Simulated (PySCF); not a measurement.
# C2H8B2FN: core binding energies at several levels of theory, part 2 of 4

PySCF 2.14.0. Atoms count from 0. Earlier steps stand in the parts before.

## (5) Core holes by ΔSCF: PBE0, X2C

The job: settings as JSON, then the geometry in Å.

```
{"job": {"kind": "xps", "xc": "PBE0"}, "charge": 0, "multiplicity": 1}
C     -1.253101     1.353570    -0.209964
C     -0.298097     0.188241    -0.457170
B      1.016992     0.233390     0.452777
N      1.966415    -0.784614     0.417598
B     -0.857488    -1.224560    -0.173386
F     -0.296836    -2.282210    -0.771799
H     -0.755551     2.326610    -0.343110
H     -1.644746     1.331329     0.819136
H     -2.121327     1.330017    -0.887137
H      0.098193     0.189039    -1.491784
H      1.209040     1.163243     1.207865
H      1.875826    -1.609645    -0.164758
H      2.812480    -0.762859     0.970368
H     -1.743239    -1.473218     0.618401
```

Level: delta-SCF UKS PBE0, pcX-2 on the ionised atom, pcseg-1 elsewhere, spin-free X2C.

Log:

```text
ground state, core basis on atom 0 (C), 155 functions
  cycle   1  E = -285.15157411  |g| = 5.18e-01
  cycle   2  E = -285.12950337  |g| = 6.43e-01
  cycle   3  E = -285.21009632  |g| = 6.03e-02
  cycle   4  E = -285.21062635  |g| = 3.13e-02
  cycle   5  E = -285.21083993  |g| = 4.52e-03
  cycle   6  E = -285.21084394  |g| = 1.17e-03
  cycle   7  E = -285.21084410  |g| = 2.78e-04
  E(ground) = -285.21109019 Eh
hole in C 1s of atom 0
  cycle   1  E = -274.00170532  |g| = 1.51e+00
  cycle   2  E = -273.70033159  |g| = 1.55e+00
  cycle   3  E = -274.52668397  |g| = 2.47e-01
  cycle   4  E = -274.54844956  |g| = 8.46e-02
  cycle   5  E = -274.55099877  |g| = 2.68e-02
  cycle   6  E = -274.55129268  |g| = 5.23e-03
  cycle   7  E = -274.55131033  |g| = 2.12e-03
  cycle   8  E = -274.55131488  |g| = 9.91e-04
  cycle   9  E = -274.55131587  |g| = 3.88e-04
  E(ion) = -274.55157359 Eh   <S^2> = 0.7630   hole on atom = 1.000   binding energy = 290.060 eV
ground state, core basis on atom 1 (C), 155 functions
  cycle   1  E = -285.21108853  |g| = 5.78e-02
  cycle   2  E = -285.21108390  |g| = 1.18e-02
  cycle   3  E = -285.21107479  |g| = 1.33e-02
  cycle   4  E = -285.21111610  |g| = 1.45e-03
  cycle   5  E = -285.21111692  |g| = 1.04e-04
  E(ground) = -285.21166003 Eh
hole in C 1s of atom 1
  cycle   1  E = -274.01800651  |g| = 1.52e+00
  cycle   2  E = -273.57852351  |g| = 1.67e+00
  cycle   3  E = -274.53980489  |g| = 3.10e-01
  cycle   4  E = -274.56679006  |g| = 1.79e-01
  cycle   5  E = -274.57904959  |g| = 2.76e-02
  cycle   6  E = -274.57936405  |g| = 4.21e-03
  cycle   7  E = -274.57937352  |g| = 2.11e-03
  cycle   8  E = -274.57937679  |g| = 1.08e-03
  cycle   9  E = -274.57937801  |g| = 4.83e-04
  E(ion) = -274.57990089 Eh   <S^2> = 0.7619   hole on atom = 1.000   binding energy = 289.305 eV
ground state, core basis on atom 2 (B), 155 functions
  cycle   1  E = -285.20695824  |g| = 4.63e-02
  cycle   2  E = -285.20696055  |g| = 1.48e-02
  cycle   3  E = -285.20697378  |g| = 1.27e-02
  cycle   4  E = -285.20701461  |g| = 1.72e-03
  cycle   5  E = -285.20701485  |g| = 2.34e-04
  E(ground) = -285.20719310 Eh
hole in B 1s of atom 2
  cycle   1  E = -277.61539978  |g| = 1.18e+00
  cycle   2  E = -276.75152549  |g| = 1.58e+00
  cycle   3  E = -277.96061183  |g| = 3.49e-01
  cycle   4  E = -278.02229031  |g| = 1.31e-01
  cycle   5  E = -278.02797077  |g| = 5.63e-02
  cycle   6  E = -278.02918883  |g| = 1.80e-02
  cycle   7  E = -278.02938105  |g| = 6.98e-03
  cycle   8  E = -278.02944548  |g| = 3.88e-03
  cycle   9  E = -278.02949701  |g| = 3.20e-03
  cycle  10  E = -278.02952526  |g| = 1.31e-03
  cycle  11  E = -278.02952917  |g| = 3.19e-04
  E(ion) = -278.02971519 Eh   <S^2> = 0.7844   hole on atom = 1.000   binding energy = 195.309 eV
ground state, core basis on atom 3 (N), 155 functions
  cycle   1  E = -285.22268168  |g| = 7.25e-02
  cycle   2  E = -285.22264625  |g| = 1.98e-02
  cycle   3  E = -285.22259892  |g| = 2.49e-02
  cycle   4  E = -285.22272516  |g| = 8.54e-04
  cycle   5  E = -285.22272460  |g| = 1.39e-04
  E(ground) = -285.22293394 Eh
hole in N 1s of atom 3
  cycle   1  E = -269.65565569  |g| = 1.87e+00
  cycle   2  E = -269.41743221  |g| = 1.80e+00
  cycle   3  E = -270.32586210  |g| = 2.49e-01
  cycle   4  E = -270.34410062  |g| = 7.38e-02
  cycle   5  E = -270.34669777  |g| = 1.79e-02
  cycle   6  E = -270.34685485  |g| = 2.52e-03
  cycle   7  E = -270.34685941  |g| = 2.00e-03
  cycle   8  E = -270.34686049  |g| = 6.72e-04
  cycle   9  E = -270.34686039  |g| = 2.01e-04
  E(ion) = -270.34703329 Eh   <S^2> = 0.7600   hole on atom = 1.000   binding energy = 404.794 eV
ground state, core basis on atom 4 (B), 155 functions
  cycle   1  E = -285.20915282  |g| = 4.85e-02
  cycle   2  E = -285.20911324  |g| = 2.55e-02
  cycle   3  E = -285.20917294  |g| = 1.97e-02
  cycle   4  E = -285.20925236  |g| = 2.39e-03
  cycle   5  E = -285.20925453  |g| = 2.68e-04
  E(ground) = -285.20956541 Eh
hole in B 1s of atom 4
  cycle   1  E = -277.57236028  |g| = 1.17e+00
  cycle   2  E = -275.89691938  |g| = 1.79e+00
  cycle   3  E = -277.72422430  |g| = 6.93e-01
  cycle   4  E = -277.94676919  |g| = 2.07e-01
  cycle   5  E = -277.96670783  |g| = 1.16e-01
  cycle   6  E = -277.97276122  |g| = 3.47e-02
  cycle   7  E = -277.97342808  |g| = 1.56e-02
  cycle   8  E = -277.97356018  |g| = 6.74e-03
  cycle   9  E = -277.97361017  |g| = 3.49e-03
  cycle  10  E = -277.97364238  |g| = 1.71e-03
  cycle  11  E = -277.97365516  |g| = 6.75e-04
  cycle  12  E = -277.97365666  |g| = 2.01e-04
  E(ion) = -277.97393303 Eh   <S^2> = 0.7924   hole on atom = 1.000   binding energy = 196.892 eV
ground state, core basis on atom 5 (F), 155 functions
  cycle   1  E = -285.26174913  |g| = 1.11e-01
  cycle   2  E = -285.26161558  |g| = 4.53e-02
  cycle   3  E = -285.26160653  |g| = 4.62e-02
  cycle   4  E = -285.26189756  |g| = 1.94e-03
  cycle   5  E = -285.26189867  |g| = 3.78e-04
  E(ground) = -285.26204928 Eh
hole in F 1s of atom 5
  cycle   1  E = -258.93614631  |g| = 2.60e+00
  cycle   2  E = -259.08172832  |g| = 1.96e+00
  cycle   3  E = -259.81486579  |g| = 2.50e-01
  cycle   4  E = -259.82245366  |g| = 1.53e-01
  cycle   5  E = -259.83549970  |g| = 1.61e-02
  cycle   6  E = -259.83557424  |g| = 1.04e-02
  cycle   7  E = -259.83562109  |g| = 1.07e-03
  cycle   8  E = -259.83562192  |g| = 4.76e-04
  E(ion) = -259.83575018 Eh   <S^2> = 0.7549   hole on atom = 1.000   binding energy = 691.885 eV
```

Run time: 47 s. Hardware: 1 thread of Arm Neoverse V2, shared host; peak memory 0.61 GiB.

The holes in one table. −ε is the ground-state orbital energy:

```tsv
hole	stands for	environment	ΔSCF (eV)	−ε (eV)	⟨S²⟩
C1s on C0	C0	methyl carbon	290.06	278.0	0.763
C1s on C1	C1	sp3 CH bonded to 2 B	289.30	277.6	0.762
B1s on B2	B2	boron bonded to C, N, H	195.31	184.5	0.784
N1s on N3	N3	nitrogen bonded to B, 2 H	404.79	391.7	0.760
B1s on B4	B4	boron bonded to C, F, H	196.89	185.7	0.792
F1s on F5	F5	fluorine bonded to B	691.88	674.6	0.755
```

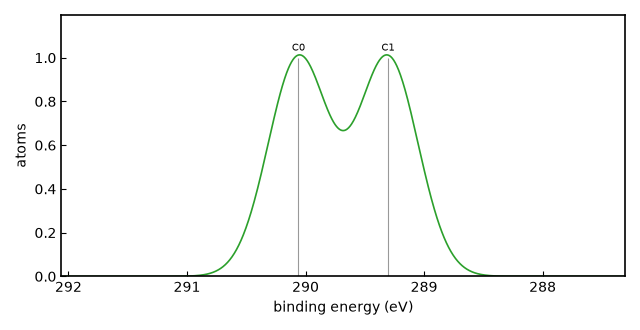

The C1s photoelectron lines, weighted by the number of atoms. Lines are broadened to a width of 0.60 eV (Gaussian).

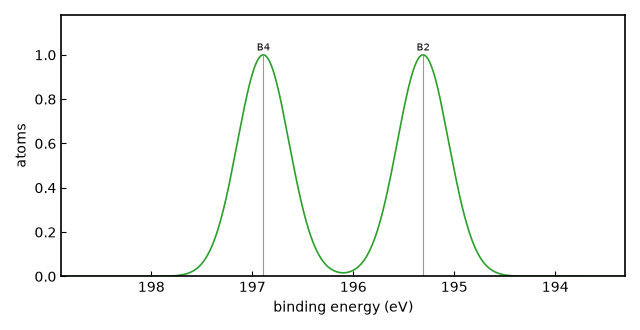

The B1s photoelectron lines, weighted by the number of atoms. Lines are broadened to a width of 0.60 eV (Gaussian).

## (6) Core holes by ΔSCF: PBE, X2C

Same as in step 5 but for these lines:

```diff
@@ -1,2 +1,2 @@
-{"job": {"kind": "xps", "xc": "PBE0"}, "charge": 0, "multiplicity": 1}
+{"job": {"kind": "xps", "xc": "PBE"}, "charge": 0, "multiplicity": 1}
 C     -1.253101     1.353570    -0.209964
```

Method: delta-SCF UKS PBE, pcX-2 on the ionised atom, pcseg-1 elsewhere, spin-free X2C.

Log:

```text
ground state, core basis on atom 0 (C), 155 functions
  cycle   1  E = -285.07772041  |g| = 6.46e-01
  cycle   2  E = -284.92496102  |g| = 1.05e+00
  cycle   3  E = -285.17788798  |g| = 8.66e-02
  cycle   4  E = -285.17923462  |g| = 5.21e-02
  cycle   5  E = -285.17981609  |g| = 1.15e-02
  cycle   6  E = -285.17984678  |g| = 3.39e-03
  cycle   7  E = -285.17985002  |g| = 1.25e-03
  cycle   8  E = -285.17985169  |g| = 3.36e-04
  E(ground) = -285.18016715 Eh
hole in C 1s of atom 0
  cycle   1  E = -273.98379154  |g| = 1.52e+00
  cycle   2  E = -273.11592688  |g| = 1.97e+00
  cycle   3  E = -274.47795374  |g| = 3.68e-01
  cycle   4  E = -274.49859153  |g| = 2.92e-01
  cycle   5  E = -274.53307208  |g| = 6.36e-02
  cycle   6  E = -274.53487387  |g| = 1.66e-02
  cycle   7  E = -274.53499901  |g| = 6.71e-03
  cycle   8  E = -274.53501330  |g| = 2.25e-03
  cycle   9  E = -274.53501557  |g| = 6.12e-04
  cycle  10  E = -274.53501594  |g| = 2.27e-04
  E(ion) = -274.53534640 Eh   <S^2> = 0.7606   hole on atom = 1.000   binding energy = 289.660 eV
ground state, core basis on atom 1 (C), 155 functions
  cycle   1  E = -285.17961547  |g| = 7.20e-02
  cycle   2  E = -285.17956527  |g| = 1.88e-02
  cycle   3  E = -285.17943564  |g| = 3.01e-02
  cycle   4  E = -285.17964417  |g| = 4.18e-03
  cycle   5  E = -285.17964677  |g| = 4.15e-04
  E(ground) = -285.18032698 Eh
hole in C 1s of atom 1
  cycle   1  E = -273.99715000  |g| = 1.53e+00
  cycle   2  E = -272.86128735  |g| = 2.14e+00
  cycle   3  E = -274.46232719  |g| = 4.79e-01
  cycle   4  E = -274.47895989  |g| = 4.38e-01
  cycle   5  E = -274.55903946  |g| = 6.53e-02
  cycle   6  E = -274.56073880  |g| = 2.68e-02
  cycle   7  E = -274.56102142  |g| = 6.96e-03
  cycle   8  E = -274.56103720  |g| = 1.87e-03
  cycle   9  E = -274.56103815  |g| = 5.56e-04
  cycle  10  E = -274.56103996  |g| = 1.59e-04
  E(ion) = -274.56169675 Eh   <S^2> = 0.7599   hole on atom = 1.000   binding energy = 288.948 eV
ground state, core basis on atom 2 (B), 155 functions
  cycle   1  E = -285.17614852  |g| = 5.64e-02
  cycle   2  E = -285.17611381  |g| = 1.78e-02
  cycle   3  E = -285.17607300  |g| = 2.19e-02
  cycle   4  E = -285.17619070  |g| = 3.32e-03
  cycle   5  E = -285.17619225  |g| = 6.41e-04
  cycle   6  E = -285.17619302  |g| = 1.60e-04
  E(ground) = -285.17642729 Eh
hole in B 1s of atom 2
  cycle   1  E = -277.59588078  |g| = 1.18e+00
  cycle   2  E = -275.39894834  |g| = 2.09e+00
  cycle   3  E = -277.80306037  |g| = 6.35e-01
  cycle   4  E = -277.93072488  |g| = 4.37e-01
  cycle   5  E = -277.99647942  |g| = 2.00e-01
  cycle   6  E = -278.01321323  |g| = 7.65e-02
  cycle   7  E = -278.01558884  |g| = 2.63e-02
  cycle   8  E = -278.01587756  |g| = 5.45e-03
  cycle   9  E = -278.01589462  |g| = 2.57e-03
  cycle  10  E = -278.01589892  |g| = 9.07e-04
  cycle  11  E = -278.01590015  |g| = 3.68e-04
  E(ion) = -278.01614044 Eh   <S^2> = 0.7763   hole on atom = 1.000   binding energy = 194.841 eV
ground state, core basis on atom 3 (N), 155 functions
  cycle   1  E = -285.19150439  |g| = 9.13e-02
  cycle   2  E = -285.19126689  |g| = 3.91e-02
  cycle   3  E = -285.19087027  |g| = 5.84e-02
  cycle   4  E = -285.19158643  |g| = 4.67e-03
  cycle   5  E = -285.19159385  |g| = 5.32e-04
  cycle   6  E = -285.19159230  |g| = 3.18e-04
  E(ground) = -285.19187340 Eh
hole in N 1s of atom 3
  cycle   1  E = -269.63389668  |g| = 1.88e+00
  cycle   2  E = -268.18118217  |g| = 2.43e+00
  cycle   3  E = -270.19674119  |g| = 5.14e-01
  cycle   4  E = -270.26493504  |g| = 3.45e-01
  cycle   5  E = -270.32355735  |g| = 8.53e-02
  cycle   6  E = -270.32667690  |g| = 1.28e-02
  cycle   7  E = -270.32674108  |g| = 7.79e-03
  cycle   8  E = -270.32676307  |g| = 3.50e-03
  cycle   9  E = -270.32676756  |g| = 8.37e-04
  cycle  10  E = -270.32676785  |g| = 2.87e-04
  E(ion) = -270.32700014 Eh   <S^2> = 0.7581   hole on atom = 1.000   binding energy = 404.494 eV
ground state, core basis on atom 4 (B), 155 functions
  cycle   1  E = -285.17780738  |g| = 5.85e-02
  cycle   2  E = -285.17763939  |g| = 3.45e-02
  cycle   3  E = -285.17759161  |g| = 3.82e-02
  cycle   4  E = -285.17790662  |g| = 6.65e-03
  cycle   5  E = -285.17791766  |g| = 8.23e-04
  cycle   6  E = -285.17791827  |g| = 2.24e-04
  E(ground) = -285.17831480 Eh
hole in B 1s of atom 4
  cycle   1  E = -277.55576009  |g| = 1.17e+00
  cycle   2  E = -275.28323706  |g| = 2.11e+00
  cycle   3  E = -277.66672281  |g| = 7.59e-01
  cycle   4  E = -277.92376985  |g| = 2.97e-01
  cycle   5  E = -277.93380029  |g| = 2.34e-01
  cycle   6  E = -277.96187524  |g| = 8.67e-02
  cycle   7  E = -277.96569002  |g| = 3.43e-02
  cycle   8  E = -277.96613848  |g| = 6.93e-03
  cycle   9  E = -277.96615925  |g| = 3.84e-03
  cycle  10  E = -277.96616942  |g| = 1.37e-03
  cycle  11  E = -277.96617153  |g| = 5.37e-04
  cycle  12  E = -277.96617166  |g| = 1.59e-04
  E(ion) = -277.96652062 Eh   <S^2> = 0.7953   hole on atom = 1.000   binding energy = 196.243 eV
ground state, core basis on atom 5 (F), 155 functions
  cycle   1  E = -285.22953248  |g| = 1.40e-01
  cycle   2  E = -285.22881054  |g| = 8.19e-02
  cycle   3  E = -285.22851339  |g| = 9.41e-02
  cycle   4  E = -285.22978145  |g| = 6.09e-03
  cycle   5  E = -285.22979157  |g| = 1.31e-03
  cycle   6  E = -285.22979234  |g| = 5.23e-04
  cycle   7  E = -285.22979217  |g| = 1.22e-04
  E(ground) = -285.22999447 Eh
hole in F 1s of atom 5
  cycle   1  E = -258.90817007  |g| = 2.61e+00
  cycle   2  E = -258.46649633  |g| = 2.41e+00
  cycle   3  E = -259.67573689  |g| = 5.11e-01
  cycle   4  E = -259.62944566  |g| = 5.47e-01
  cycle   5  E = -259.81061831  |g| = 7.21e-02
  cycle   6  E = -259.81173710  |g| = 6.29e-02
  cycle   7  E = -259.81349987  |g| = 1.30e-02
  cycle   8  E = -259.81358475  |g| = 4.26e-03
  cycle   9  E = -259.81359369  |g| = 6.96e-04
  cycle  10  E = -259.81359405  |g| = 1.55e-04
  E(ion) = -259.81377269 Eh   <S^2> = 0.7540   hole on atom = 1.000   binding energy = 691.611 eV
```

It took 27 s on 1 thread of Arm Neoverse V2, shared host; peak memory 0.57 GiB.

Binding energies by hole, beside the orbital energy of the ground state; the difference holds orbital relaxation and, for a density functional, its self-interaction error:

```tsv
hole	stands for	environment	ΔSCF (eV)	−ε (eV)	⟨S²⟩
C1s on C0	C0	methyl carbon	289.66	268.8	0.761
C1s on C1	C1	sp3 CH bonded to 2 B	288.95	268.4	0.760
B1s on B2	B2	boron bonded to C, N, H	194.84	176.9	0.776
N1s on N3	N3	nitrogen bonded to B, 2 H	404.49	380.9	0.758
B1s on B4	B4	boron bonded to C, F, H	196.24	178.0	0.795
F1s on F5	F5	fluorine bonded to B	691.61	660.6	0.754
```

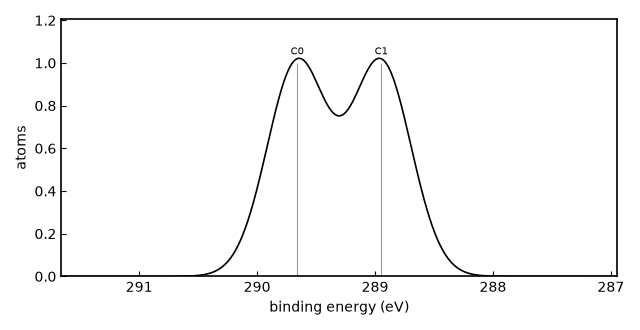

The C1s photoelectron lines, weighted by the number of atoms. Lines are broadened to a width of 0.60 eV (Gaussian).

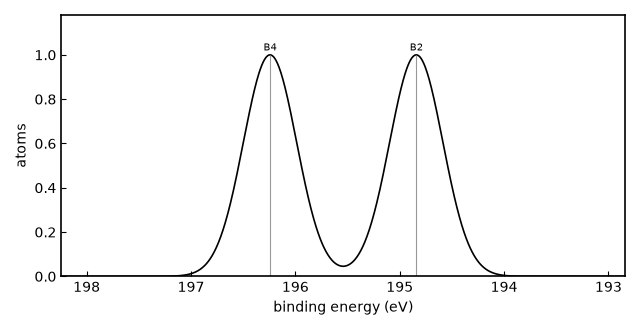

The B1s photoelectron lines, weighted by the number of atoms. Lines are broadened to a width of 0.60 eV (Gaussian).

## (7) Core-electron binding energies: HF, X2C

Same as in step 6 but for these lines:

```diff
@@ -1,2 +1,2 @@
-{"job": {"kind": "xps", "xc": "PBE"}, "charge": 0, "multiplicity": 1}
+{"job": {"kind": "xps", "xc": "HF"}, "charge": 0, "multiplicity": 1}
 C     -1.253101     1.353570    -0.209964
```

Method: delta-SCF UKS HF, pcX-2 on the ionised atom, pcseg-1 elsewhere, spin-free X2C.

Log:

```text
ground state, core basis on atom 0 (C), 155 functions
  cycle   1  E = -283.77369287  |g| = 5.18e-01
  cycle   2  E = -283.84391540  |g| = 2.41e-01
  cycle   3  E = -283.85461454  |g| = 7.45e-02
  cycle   4  E = -283.85614315  |g| = 9.09e-03
  cycle   5  E = -283.85618504  |g| = 2.47e-03
  cycle   6  E = -283.85618948  |g| = 7.63e-04
  cycle   7  E = -283.85618988  |g| = 2.09e-04
  E(ground) = -283.85618988 Eh
hole in C 1s of atom 0
  cycle   1  E = -272.63315291  |g| = 1.49e+00
  cycle   2  E = -272.99434351  |g| = 7.48e-01
  cycle   3  E = -273.17709966  |g| = 1.01e-01
  cycle   4  E = -273.18145304  |g| = 2.18e-02
  cycle   5  E = -273.18201762  |g| = 1.46e-02
  cycle   6  E = -273.18241209  |g| = 7.99e-03
  cycle   7  E = -273.18256468  |g| = 2.55e-03
  cycle   8  E = -273.18257746  |g| = 7.98e-04
  cycle   9  E = -273.18257832  |g| = 2.51e-04
  E(ion) = -273.18257832 Eh   <S^2> = 0.7870   hole on atom = 1.000   binding energy = 290.444 eV
ground state, core basis on atom 1 (C), 155 functions
  cycle   1  E = -283.85801351  |g| = 2.55e-02
  cycle   2  E = -283.85807099  |g| = 3.45e-03
  cycle   3  E = -283.85807368  |g| = 1.32e-03
  cycle   4  E = -283.85807413  |g| = 2.46e-04
  E(ground) = -283.85807413 Eh
hole in C 1s of atom 1
  cycle   1  E = -272.66419174  |g| = 1.50e+00
  cycle   2  E = -273.01370712  |g| = 7.82e-01
  cycle   3  E = -273.21672011  |g| = 1.12e-01
  cycle   4  E = -273.22177366  |g| = 2.62e-02
  cycle   5  E = -273.22223704  |g| = 1.48e-02
  cycle   6  E = -273.22255815  |g| = 7.59e-03
  cycle   7  E = -273.22269122  |g| = 2.30e-03
  cycle   8  E = -273.22270155  |g| = 9.24e-04
  cycle   9  E = -273.22270262  |g| = 3.98e-04
  E(ion) = -273.22270262 Eh   <S^2> = 0.7801   hole on atom = 1.000   binding energy = 289.403 eV
ground state, core basis on atom 2 (B), 155 functions
  cycle   1  E = -283.85193125  |g| = 2.52e-02
  cycle   2  E = -283.85202747  |g| = 5.27e-03
  cycle   3  E = -283.85203457  |g| = 2.10e-03
  cycle   4  E = -283.85203584  |g| = 3.94e-04
  E(ground) = -283.85203584 Eh
hole in B 1s of atom 2
  cycle   1  E = -276.25427345  |g| = 1.16e+00
  cycle   2  E = -276.53777159  |g| = 5.17e-01
  cycle   3  E = -276.64640762  |g| = 1.35e-01
  cycle   4  E = -276.65449937  |g| = 3.62e-02
  cycle   5  E = -276.65539270  |g| = 1.56e-02
  cycle   6  E = -276.65596706  |g| = 1.16e-02
  cycle   7  E = -276.65651495  |g| = 9.46e-03
  cycle   8  E = -276.65700598  |g| = 8.35e-03
  cycle   9  E = -276.65771480  |g| = 6.96e-03
  cycle  10  E = -276.65838389  |g| = 4.96e-03
  cycle  11  E = -276.65860524  |g| = 2.77e-03
  cycle  12  E = -276.65863526  |g| = 1.01e-03
  cycle  13  E = -276.65864594  |g| = 7.25e-04
  cycle  14  E = -276.65864647  |g| = 1.70e-04
  E(ion) = -276.65864647 Eh   <S^2> = 0.9691   hole on atom = 1.000   binding energy = 195.742 eV
ground state, core basis on atom 3 (N), 155 functions
  cycle   1  E = -283.86813805  |g| = 2.77e-02
  cycle   2  E = -283.86818965  |g| = 3.83e-03
  cycle   3  E = -283.86819262  |g| = 2.18e-03
  cycle   4  E = -283.86819357  |g| = 3.21e-04
  E(ground) = -283.86819357 Eh
hole in N 1s of atom 3
  cycle   1  E = -268.30149184  |g| = 1.84e+00
  cycle   2  E = -268.74248096  |g| = 9.71e-01
  cycle   3  E = -268.98527064  |g| = 9.93e-02
  cycle   4  E = -268.98885709  |g| = 2.14e-02
  cycle   5  E = -268.98935233  |g| = 1.20e-02
  cycle   6  E = -268.98954628  |g| = 4.93e-03
  cycle   7  E = -268.98958397  |g| = 1.65e-03
  cycle   8  E = -268.98958825  |g| = 4.50e-04
  E(ion) = -268.98958825 Eh   <S^2> = 0.7742   hole on atom = 1.000   binding energy = 404.867 eV
ground state, core basis on atom 4 (B), 155 functions
  cycle   1  E = -283.85512626  |g| = 3.23e-02
  cycle   2  E = -283.85527068  |g| = 7.90e-03
  cycle   3  E = -283.85528170  |g| = 3.86e-03
  cycle   4  E = -283.85528474  |g| = 4.25e-04
  E(ground) = -283.85528474 Eh
hole in B 1s of atom 4
  cycle   1  E = -276.20582547  |g| = 1.15e+00
  cycle   2  E = -276.48504245  |g| = 4.84e-01
  cycle   3  E = -276.57789043  |g| = 1.43e-01
  cycle   4  E = -276.58627880  |g| = 3.25e-02
  cycle   5  E = -276.58697392  |g| = 1.37e-02
  cycle   6  E = -276.58727939  |g| = 7.49e-03
  cycle   7  E = -276.58739542  |g| = 3.86e-03
  cycle   8  E = -276.58743507  |g| = 1.99e-03
  cycle   9  E = -276.58745094  |g| = 1.22e-03
  cycle  10  E = -276.58745794  |g| = 7.95e-04
  cycle  11  E = -276.58746168  |g| = 4.91e-04
  E(ion) = -276.58746168 Eh   <S^2> = 0.7821   hole on atom = 1.000   binding energy = 197.768 eV
ground state, core basis on atom 5 (F), 155 functions
  cycle   1  E = -283.91121350  |g| = 3.76e-02
  cycle   2  E = -283.91130119  |g| = 7.08e-03
  cycle   3  E = -283.91130775  |g| = 3.89e-03
  cycle   4  E = -283.91130978  |g| = 4.98e-04
  E(ground) = -283.91130978 Eh
hole in F 1s of atom 5
  cycle   1  E = -257.59674290  |g| = 2.56e+00
  cycle   2  E = -258.27153317  |g| = 1.14e+00
  cycle   3  E = -258.47881502  |g| = 7.88e-02
  cycle   4  E = -258.48035918  |g| = 1.72e-02
  cycle   5  E = -258.48053751  |g| = 8.04e-03
  cycle   6  E = -258.48058125  |g| = 2.53e-03
  cycle   7  E = -258.48058577  |g| = 5.98e-04
  cycle   8  E = -258.48058607  |g| = 2.25e-04
  E(ion) = -258.48058607 Eh   <S^2> = 0.7604   hole on atom = 1.000   binding energy = 692.005 eV
```

It took 26 s on 1 thread of Arm Neoverse V2, shared host; peak memory 0.54 GiB.

Binding energies by hole, beside the orbital energy of the ground state; the difference holds orbital relaxation and, for a density functional, its self-interaction error:

```tsv
hole	stands for	environment	ΔSCF (eV)	−ε (eV)	⟨S²⟩
C1s on C0	C0	methyl carbon	290.44	305.4	0.787
C1s on C1	C1	sp3 CH bonded to 2 B	289.40	304.6	0.780
B1s on B2	B2	boron bonded to C, N, H	195.74 (doubtful)	206.7	0.969
N1s on N3	N3	nitrogen bonded to B, 2 H	404.87	423.6	0.774
B1s on B4	B4	boron bonded to C, F, H	197.77	208.2	0.782
F1s on F5	F5	fluorine bonded to B	692.01	716.0	0.760
```

Doubtful: the ion did not converge, its hole moved, or its ⟨S²⟩ is well above 0.75.

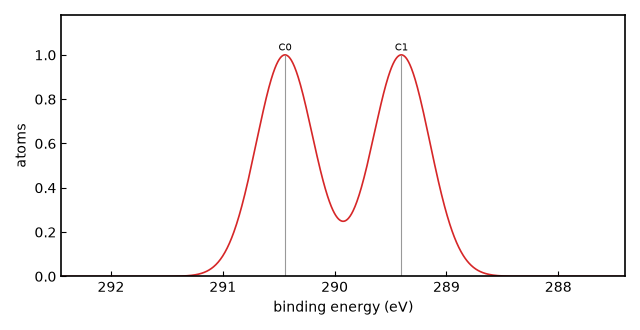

The C1s photoelectron lines, weighted by the number of atoms. Lines are broadened to a width of 0.60 eV (Gaussian).

[end of part 2 of 4]
